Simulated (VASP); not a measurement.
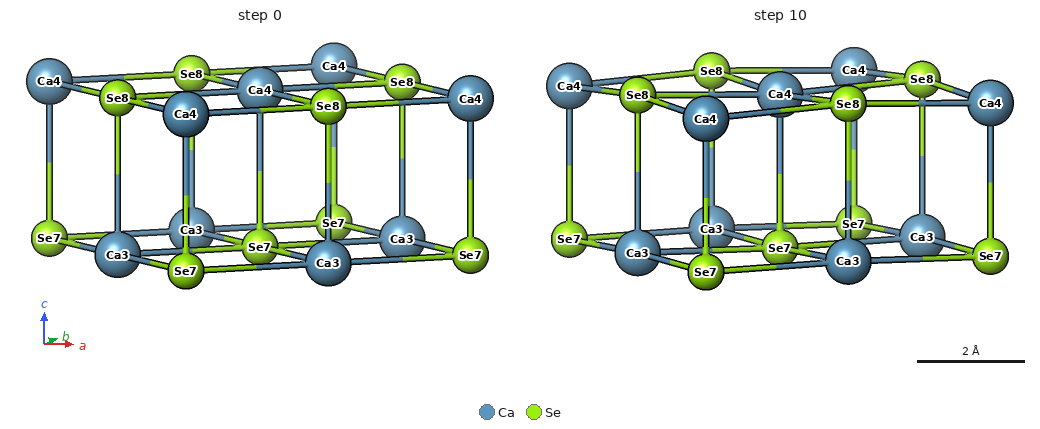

The structure of a slab of composition CaSe before (left) and after (right) a relaxation, at one scale.

A ball-and-stick model of the atoms within 5.8 Å of the atom that moves most (axes of the 2 × 2 repeat of the cell, outlined in the plane, without the vacuum), seen slightly off an axis.

The run lets the atoms move in a fixed cell.

Method: Kohn-Sham DFT of a periodic cell, r2SCAN, VASP PAW PBE potentials, recommended in VASP 6.6.1.

Input
```
SYSTEM = CaSe
  PREC = Accurate
  ENCUT = 520
  EDIFF = 1E-7
  ISMEAR = 0
  SIGMA = 0.03
  LREAL = .False.
  LASPH = .True.
  NELM = 120
  ALGO = Normal
  ISIF = 2
  LWAVE = .False.
  LCHARG = .False.
  LDIPOL = .True.
  IDIPOL = 3
  DIPOL = 0.5 0.5 0.500
  METAGGA = R2SCAN
  LMIXTAU = .True.
  IBRION = 2
  NSW = 90
  EDIFFG = -0.01
  KPAR = 2
```

Run as
```bash
cat potpaw_PBE.64/Ca_sv/POTCAR potpaw_PBE.64/Se/POTCAR > POTCAR
mpirun -np 2 vasp_std > vasp.out
```

Summarise the run.

After 10 geometry steps the energy has fallen by 55.7 meV per cell of the calculation. The largest force component goes from 0.42 to 0.0087 eV/Å. The largest moves relative to the layer's centre, 0.085 Å, are those of Ca1 and Ca4. Ca4 goes along the normal (−c). By element the largest moves are Ca 0.085 Å, Se 0.053 Å. The cell doesn't change. Near-neighbour distances that change, for instance: Ca4–Se7 2.972 → 2.905 Å, Ca3–Se8 2.972 → 2.992 Å. Among the angles between lasting bonds that change: Se8–Ca4–Se8 180.0° → 174.6°, Se7–Ca4–Se8 90.0° → 92.7°.

The r2SCAN relaxation behind this (8 atoms in its input) needed 71 min of wall time on 2 MPI ranks of Intel Xeon 6975P-C (Granite Rapids). The host was shared with other jobs.
